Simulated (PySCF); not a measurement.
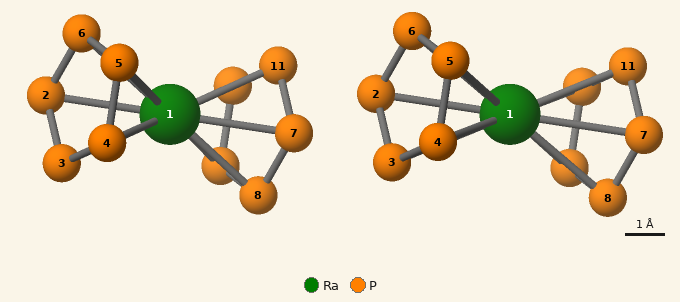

Two geometries of RaP10, drawn at one scale. One is the start of a relaxation, the other its converged end. Style: ball-and-stick. Shown at a tilt.

Computed with RKS PBE, Ra CRENBL with ECP78, P def2-SVP; non-relativistic Hamiltonian with scalar-relativistic core potentials; density fitting in PySCF 2.14.0. Set-up: symmetry kept (D5d).

Question: Which of the two is the end point?

Answer: The right one is the relaxed one. The largest moves after the best rigid fit, 0.30 Å, are those of P atoms. Ra stays in place. Some distances before and after: P–Ra 3.270 → 3.532 Å, P–P 2.116 → 2.141 Å. The energy falls by 14.8 kcal/mol in 7 geometry steps. The largest force component goes from 0.65 to 0.0012 eV/Å. The run took 92 s on 4 threads of Intel(R) Xeon(R) Platinum 8488C (Sapphire Rapids), with other jobs on the host, peak memory 2.5 GiB.
